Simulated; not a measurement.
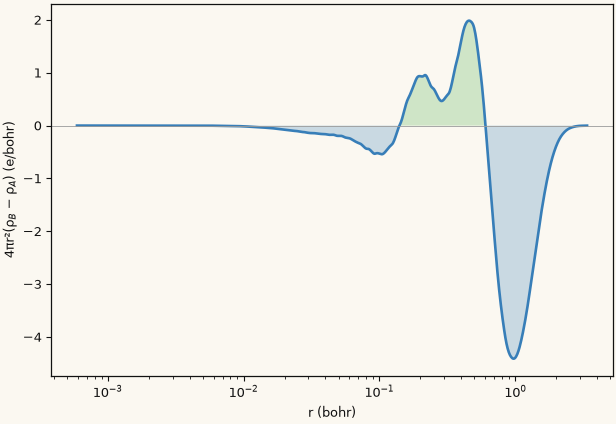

Two charge states of astatine were computed: At¹¹⁺ in [Kr] 4d10 4f14 5s2 5p5 5d7 (high spin); At⁸⁺ in [Xe] 4f13 5d10 (high spin). Method: scalar-relativistic Kohn-Sham, BLYP, spin-polarised, spherical densities, finite nucleus; computed with the in-house radial solver.

The plot shows the radial density of run B less that of run A; on the logarithmic r axis, areas aren't charges.

> Which run is A and which is B? Where does the charge move?

A is At⁸⁺ in [Xe] 4f13 5d10 (high spin); B is At¹¹⁺ in [Kr] 4d10 4f14 5s2 5p5 5d7 (high spin). B holds 0.50 electrons more than A where the difference is positive (most at r = 0.46 bohr) and 3.5 electrons fewer where it is negative (most at r = 0.97 bohr), a net change of −3. The energy of B less that of A is 433.6 eV.

Time and hardware: two timed runs behind this needed 0.2 s of wall time each, on one thread (processor not recorded).
